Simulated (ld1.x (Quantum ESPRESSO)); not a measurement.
# Pm: generating and testing an ultrasoft potential, part 2 of 2

Do these settings give a usable potential? It is generated, then checked for transferability, scattering, ghosts and hardness.

ld1.x (Quantum ESPRESSO) 7.5; PBE, scalar-relativistic. Earlier steps stand in the parts before.

### 3 Transferability test

Pm.test.in

```
 &input
   title='Pm', zed=61., rel=1, dft='PBE', iswitch=2,
   config='[Xe] 4f5 5d0 6s2 6p0'
 /
 &test
   file_pseudo='Pm.UPF', nconf=8,
   configts(1)='4f5 5s2 5p6 5d0 6s2 6p0',
   configts(2)='4f5 5s2 5p6 5d0 6s1 6p0',
   configts(3)='4f5 5s2 5p6 5d0 6s0 6p0',
   configts(4)='4f4 5s2 5p6 5d0 6s0 6p0',
   configts(5)='4f5 5s2 5p6 5d0 6s0 6p1',
   configts(6)='4f4 5s2 5p6 5d1 6s2 6p0',
   configts(7)='4f5 5s2 5p6 5d0.5 6s1.5 6p0',
   configts(8)='4f5 5s1 5p6 5d0 6s2 6p0'
 /
```

Launch:

```
$ ld1.x < Pm.test.in > Pm.test.out
```

Pm.test.out, the pseudopotential blocks, each with the warnings that came before it:

```text
     ---------------------- Testing the pseudopotential ----------------------

     Pm
     scalar relativistic calculation

     atomic number is 61.00   valence charge is 15.00
     dft =PBE   lsd =0 sic =0 latt =0  beta=0.20 tr2=1.0E-14
     mesh =1259 r(mesh) = 100.89962 xmin = -7.00 dx = 0.01250

     n l     nl             e AE (Ry)        e PS (Ry)    De AE-PS (Ry)
     4 3     4F   1( 5.00)       -0.15819       -0.15816       -0.00003
     1 0     5S   1( 2.00)       -3.07751       -3.07749       -0.00002
     2 1     5P   1( 6.00)       -1.66629       -1.66627       -0.00002
     3 2     5D   1( 0.00)       -0.13249       -0.13248       -0.00001
     2 0     6S   1( 2.00)       -0.26032       -0.26032       -0.00000
     3 1     6P   1( 0.00)       -0.08965       -0.08965       -0.00000

     eps = 3.1E-15  iter =  9

     Etot =  -20041.139296 Ry,  -10020.569648 Ha, -272673.591102 eV
     Etotps =  -135.100684 Ry,     -67.550342 Ha,   -1838.138444 eV

     Ekin =      50.786855 Ry,      25.393428 Ha,     690.990369 eV
     Encl =    -293.972867 Ry,    -146.986434 Ha,   -3999.704618 eV
     Ehrt =     122.397060 Ry,      61.198530 Ha,    1665.296834 eV
     Ecxc =     -15.747557 Ry,      -7.873779 Ha,    -214.256430 eV
     Epseu=       1.435826 Ry,       0.717913 Ha,      19.535402 eV

     ---------------------- End of pseudopotential test ----------------------

     ---------------------- Testing the pseudopotential ----------------------

     Pm
     [...]
     n l     nl             e AE (Ry)        e PS (Ry)    De AE-PS (Ry)
     4 3     4F   1( 5.00)       -0.59916       -0.59995        0.00079
     1 0     5S   1( 2.00)       -3.52342       -3.52301       -0.00041
     2 1     5P   1( 6.00)       -2.11112       -2.11052       -0.00060
     3 2     5D   1( 0.00)       -0.53395       -0.53329       -0.00066
     2 0     6S   1( 1.00)       -0.61079       -0.61068       -0.00011
     3 1     6P   1( 0.00)       -0.38764       -0.38778        0.00014

     eps = 6.3E-15  iter = 10

     Etot =  -20040.707645 Ry,  -10020.353822 Ha, -272667.718180 eV
     Etotps =  -134.668912 Ry,     -67.334456 Ha,   -1832.263886 eV
     dEtot_ae =       0.431652 Ry
     dEtot_ps =       0.431772 Ry,   Delta E=      -0.000120 Ry

     [...]
     ---------------------- End of pseudopotential test ----------------------

     ---------------------- Testing the pseudopotential ----------------------

     Pm
     [...]
     n l     nl             e AE (Ry)        e PS (Ry)    De AE-PS (Ry)
     4 3     4F   1( 5.00)       -1.11651       -1.11914        0.00263
     1 0     5S   1( 2.00)       -4.04600       -4.04520       -0.00080
     2 1     5P   1( 6.00)       -2.62929       -2.62799       -0.00130
     3 2     5D   1( 0.00)       -0.99993       -0.99842       -0.00151
     2 0     6S   1( 0.00)       -0.99884       -0.99849       -0.00035
     3 1     6P   1( 0.00)       -0.71435       -0.71467        0.00032

     eps = 5.5E-15  iter = 15

     Etot =  -20039.903542 Ry,  -10019.951771 Ha, -272656.777801 eV
     Etotps =  -133.864742 Ry,     -66.932371 Ha,   -1821.322596 eV
     dEtot_ae =       1.235755 Ry
     dEtot_ps =       1.235942 Ry,   Delta E=      -0.000187 Ry

     [...]
     ---------------------- End of pseudopotential test ----------------------

     Warning: n=1, l=0 expected 0 nodes, found 1
     Warning: n=2, l=1 expected 0 nodes, found 1
     Warning: n=3, l=2 expected 0 nodes, found 1
     Warning: n=4, l=3 expected 0 nodes, found 1
     ---------------------- Testing the pseudopotential ----------------------

     Pm
     [...]
     n l     nl             e AE (Ry)        e PS (Ry)    De AE-PS (Ry)
     4 3     4F   1( 4.00)       -2.32653       -2.33713        0.01060  !
     1 0     5S   1( 2.00)       -5.09144       -5.11066        0.01922  !
     2 1     5P   1( 6.00)       -3.60435       -3.62124        0.01689  !
     3 2     5D   1( 0.00)       -1.78589       -1.82900        0.04312  !
     2 0     6S   1( 0.00)       -1.59068       -1.59633        0.00566  !
     3 1     6P   1( 0.00)       -1.22427       -1.19754       -0.02673  !

     eps = 7.6E-15  iter = 26

     Etot =  -20038.198647 Ry,  -10019.099323 Ha, -272633.581522 eV
     Etotps =  -132.157927 Ry,     -66.078963 Ha,   -1798.100196 eV
     dEtot_ae =       2.940650 Ry
     dEtot_ps =       2.942757 Ry,   Delta E=      -0.002107 Ry

     [...]
     ---------------------- End of pseudopotential test ----------------------

     ---------------------- Testing the pseudopotential ----------------------

     Pm
     [...]
     n l     nl             e AE (Ry)        e PS (Ry)    De AE-PS (Ry)
     4 3     4F   1( 5.00)       -0.68505       -0.69512        0.01007  !
     1 0     5S   1( 2.00)       -3.61233       -3.61261        0.00028
     2 1     5P   1( 6.00)       -2.19796       -2.19714       -0.00083
     3 2     5D   1( 0.00)       -0.60081       -0.59945       -0.00136
     2 0     6S   1( 0.00)       -0.66019       -0.66017       -0.00001
     3 1     6P   1( 1.00)       -0.43491       -0.43450       -0.00041

     eps = 8.2E-15  iter = 19

     Etot =  -20040.483290 Ry,  -10020.241645 Ha, -272664.665683 eV
     Etotps =  -134.444430 Ry,     -67.222215 Ha,   -1829.209661 eV
     dEtot_ae =       0.656006 Ry
     dEtot_ps =       0.656253 Ry,   Delta E=      -0.000247 Ry

     [...]
     ---------------------- End of pseudopotential test ----------------------

     ---------------------- Testing the pseudopotential ----------------------

     Pm
     [...]
     n l     nl             e AE (Ry)        e PS (Ry)    De AE-PS (Ry)
     4 3     4F   1( 4.00)       -0.54971       -0.51374       -0.03597  !
     1 0     5S   1( 2.00)       -3.32304       -3.31405       -0.00899  !
     2 1     5P   1( 6.00)       -1.86282       -1.85810       -0.00473
     3 2     5D   1( 1.00)       -0.20848       -0.21635        0.00787  !
     2 0     6S   1( 2.00)       -0.28895       -0.28712       -0.00183
     3 1     6P   1( 0.00)       -0.09840       -0.09158       -0.00682  !

     eps = 1.3E-15  iter = 18

     Etot =  -20040.960291 Ry,  -10020.480145 Ha, -272671.155608 eV
     Etotps =  -134.942900 Ry,     -67.471450 Ha,   -1835.991692 eV
     dEtot_ae =       0.179006 Ry
     dEtot_ps =       0.157783 Ry,   Delta E=       0.021222 Ry

     [...]
     ---------------------- End of pseudopotential test ----------------------

     ---------------------- Testing the pseudopotential ----------------------

     Pm
     [...]
     n l     nl             e AE (Ry)        e PS (Ry)    De AE-PS (Ry)
     4 3     4F   1( 5.00)       -0.11469       -0.11189       -0.00280
     1 0     5S   1( 2.00)       -3.03023       -3.02932       -0.00091
     2 1     5P   1( 6.00)       -1.62216       -1.62181       -0.00034
     3 2     5D   1( 0.50)       -0.10721       -0.10745        0.00024
     2 0     6S   1( 1.50)       -0.24412       -0.24439        0.00028
     3 1     6P   1( 0.00)       -0.08184       -0.08174       -0.00011

     eps = 5.1E-15  iter = 14

     Etot =  -20041.073057 Ry,  -10020.536529 Ha, -272672.689875 eV
     Etotps =  -135.034362 Ry,     -67.517181 Ha,   -1837.236096 eV
     dEtot_ae =       0.066239 Ry
     dEtot_ps =       0.066321 Ry,   Delta E=      -0.000082 Ry

     [...]
     ---------------------- End of pseudopotential test ----------------------

     ---------------------- Testing the pseudopotential ----------------------

     Pm
     [...]
     n l     nl             e AE (Ry)        e PS (Ry)    De AE-PS (Ry)
     4 3     4F   1( 5.00)       -0.99941       -1.01156        0.01215  !
     1 0     5S   1( 1.00)       -3.89125       -3.89665        0.00540  !
     2 1     5P   1( 6.00)       -2.43818       -2.44363        0.00545  !
     3 2     5D   1( 0.00)       -0.73548       -0.74688        0.01140  !
     2 0     6S   1( 2.00)       -0.72133       -0.72135        0.00001
     3 1     6P   1( 0.00)       -0.45932       -0.45774       -0.00158

     eps = 5.4E-15  iter = 22

     Etot =  -20037.668740 Ry,  -10018.834370 Ha, -272626.371777 eV
     Etotps =  -131.626060 Ry,     -65.813030 Ha,   -1790.863786 eV
     dEtot_ae =       3.470556 Ry
     dEtot_ps =       3.474623 Ry,   Delta E=      -0.004067 Ry

     [...]
     ---------------------- End of pseudopotential test ----------------------
```

The tests as a table, with energies relative to 4f5 5s2 5p6 5d0 6s2 6p0. A star marks tests that logged a warning.

| valence configuration | charge | ΔE all-electron (eV) | error AE − PS (meV) |
| --- | --- | --- | --- |
| 4f5 5s2 5p6 5d0 6s1 6p0 | +1 | 5.873 | -1.6 |
| 4f5 5s2 5p6 5d0 6s0 6p0 | +2 | 16.813 | -2.5 |
| 4f4 5s2 5p6 5d0 6s0 6p0 * | +3 | 40.010 | -29 |
| 4f5 5s2 5p6 5d0 6s0 6p1 | +1 | 8.925 | -3.4 |
| 4f4 5s2 5p6 5d1 6s2 6p0 | 0 | 2.436 | +289 |
| 4f5 5s2 5p6 5d0.5 6s1.5 6p0 | 0 | 0.901 | -1.1 |
| 4f5 5s1 5p6 5d0 6s2 6p0 | +1 | 47.219 | -55 |

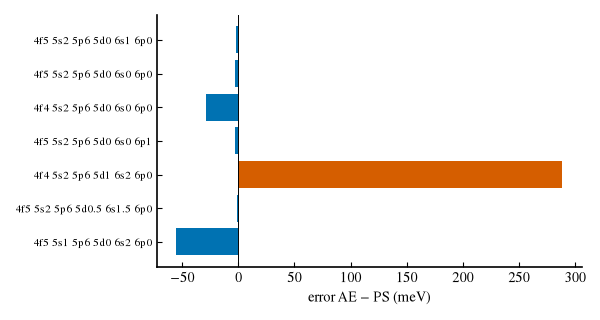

Error of the potential in each test configuration.

### 4 Scattering by logarithmic derivatives

Taken from the files of the generation run. The phase is arctan(r·u′/u) with u = r·R, unwrapped, with energies in Ry. A pole is an energy at which the radial function vanishes at the test radius. The pseudo phase is shifted by a multiple of π to meet the all-electron one at the reference energy. Levels narrower than the energy grid can be missing from the poles. The last column is the largest difference on the grid between −1 and +1 Ry.

| channel | radius (bohr) | reference (Ry) | poles AE | poles PS | window around the reference with phases within 0.05 rad (Ry) | largest difference near zero (rad) |
| --- | --- | --- | --- | --- | --- | --- |
| s | 4.93 | -0.26 | -3.07, 0.10, 2.40 | -3.07, 0.10, 2.41 | below 3.7 | 0.007 |
| p | 4.93 | -0.09 | -1.67, 0.59, 3.06 | -1.67, 0.59, 3.09 | below 4.3 | 0.000 |
| d | 4.93 | -0.13 | -0.02, 1.56, 4.28 | -0.02, 1.55, 3.88 | below 2.2 | 0.015 |
| f | 4.93 | -0.16 | -0.14, 1.23, 3.20 | -0.14, 1.23, 3.20 | below 4.4 | 0.000 |

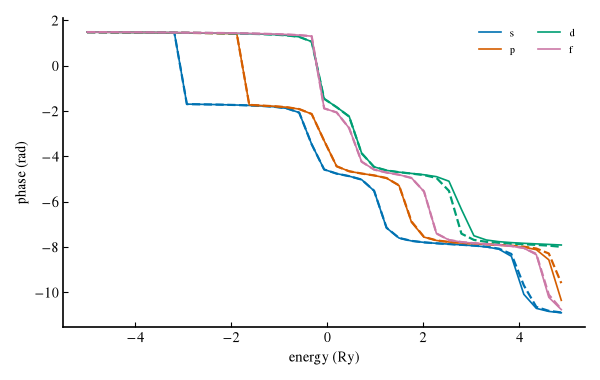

Phases by channel: all-electron solid, pseudo dashed.

### 5 Plane-wave convergence, by spherical Bessel functions

A separate test, outside the generator: the pseudo-atom's Hamiltonian at the reference potential is diagonalised in spherical Bessel functions j_l(qr) that vanish at 20 bohr, with q² up to the cutoff.

All-electron valence levels (Ry): 5s -3.0775, 6s -0.2603, 5p -1.6663, 6p -0.0896, 5d -0.1325, 4f -0.1582. The lowest levels of each channel (Ry) by cutoff; the last column sums, over occupied levels, occupation times the distance from the level at 400 Ry. A positive value at high cutoff is not a bound level.

| cutoff (Ry) | s #1 | s #2 | p #1 | p #2 | d #1 | f #1 | Σ f·Δε (mRy) |
| --- | --- | --- | --- | --- | --- | --- | --- |
| 8 | -3.0763 | -0.2475 | -1.6325 | -0.0822 | -0.1325 | 0.0901 | 1472.4 |
| 15 | -3.0774 | -0.2599 | -1.6660 | -0.0886 | -0.1325 | 0.0900 | 1244.5 |
| 25 | -3.0775 | -0.2603 | -1.6662 | -0.0896 | -0.1325 | 0.0900 | 1241.5 |
| 40 | -3.0775 | -0.2603 | -1.6663 | -0.0896 | -0.1325 | 0.0541 | 1061.7 |
| 50 | -3.0775 | -0.2603 | -1.6663 | -0.0896 | -0.1325 | -0.1079 | 251.8 |
| 70 | -3.0775 | -0.2603 | -1.6663 | -0.0896 | -0.1325 | -0.1565 | 8.5 |
| 100 | -3.0775 | -0.2603 | -1.6663 | -0.0896 | -0.1325 | -0.1578 | 2.1 |
| 110 | -3.0775 | -0.2603 | -1.6663 | -0.0896 | -0.1325 | -0.1580 | 0.9 |
| 140 | -3.0775 | -0.2603 | -1.6663 | -0.0896 | -0.1325 | -0.1581 | 0.6 |
| 400 | -3.0775 | -0.2603 | -1.6663 | -0.0896 | -0.1325 | -0.1582 | 0.0 |

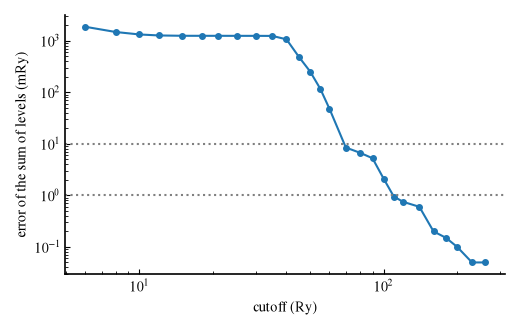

Occupation-weighted error of the valence levels against the cutoff; the dotted lines mark 10 and 1 mRy.

The sum stays within 10 mRy from 70 Ry and within 1 mRy from 110 Ry. The sum leaves out empty levels, which can need more. Ghost test: no level below the all-electron spectrum of its channel (s, p, d, f tested).

### 6 Outcome

The summary covers parts 1 to 2.

```
                                                quantity                                  value
               cutoffs for 10 and 1 mRy, occupied levels                       70 Ry and 110 Ry
                                            bound ghosts                             none found
                            largest test error (AE − PS)  +289 meV, for 4f4 5s2 5p6 5d1 6s2 6p0
largest phase difference near zero energy, channels read                              0.015 rad
         lowest eigenvalue of the overlap (Bessel basis)                              0.004 (p)
               density cutoff estimated by the generator                                 389 Ry
```

**Reading.** The overlap operator is nearly singular (0.004). By total energies transferability is poor: the largest error is 289 meV on 2.4 eV, for 4f4 5s2 5p6 5d1 6s2 6p0. By its cutoff, 70 Ry for the looser tolerance, it is of middling hardness. The slowest occupied level is 4f: taken alone it needs 100 Ry to come within 1 mRy, against 15 Ry for 6s. It is free of bound ghosts as far as tested. Near zero energy the phases of the channels with partial waves agree within 0.015 rad. All of this concerns the isolated atom, not yet a solid.

The calculation behind this took 3.8 s on one thread of Intel Xeon Platinum 8488C. The machine was shared with other jobs, which can slow a run.
